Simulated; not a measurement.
# The network of 63SiO₂–14B₂O₃–11Na₂O–11CaO (mol %) glass

A 63SiO₂–14B₂O₃–11Na₂O–11CaO (mol %) glass at 2.61 g/cm³. 111 atoms were melted at 3000 K with Guillot and Sator's pair potential (2007) with the boron terms of Wang and co-workers (2018) and cooled to 300 K at 10 K/ps; the structure is a snapshot at 300 K.

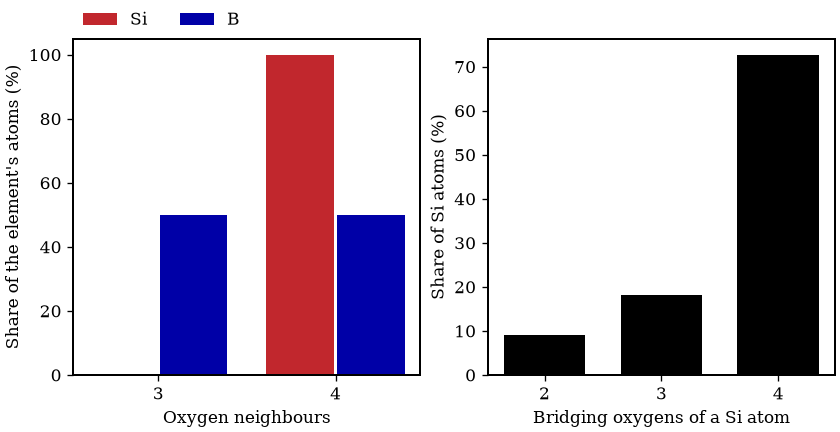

All 22 Si atoms have four oxygen neighbours. Of the 10 B atoms 5 have three oxygen neighbours and 5 have four. Bonds to Na and Ca aren't counted here. An oxygen bridges where it is bound to two or more Si or B atoms: 56 of the 67 oxygens do, 11 hang on one such atom. On average a Si atom has 3.64 bridging oxygens. Neighbouring units (each a Si or B atom with its oxygens) share one corner each, never an edge.

Unless a measurement is named, the values are calculated.

The run (SCF, PBEsol, Na8Ca4Si22B10O67, 111 atoms, k-mesh 1×1×1, cutoff 420 eV) took 9.5 s on 4 threads of Intel Xeon Platinum 8559C (Emerald Rapids), shared host.
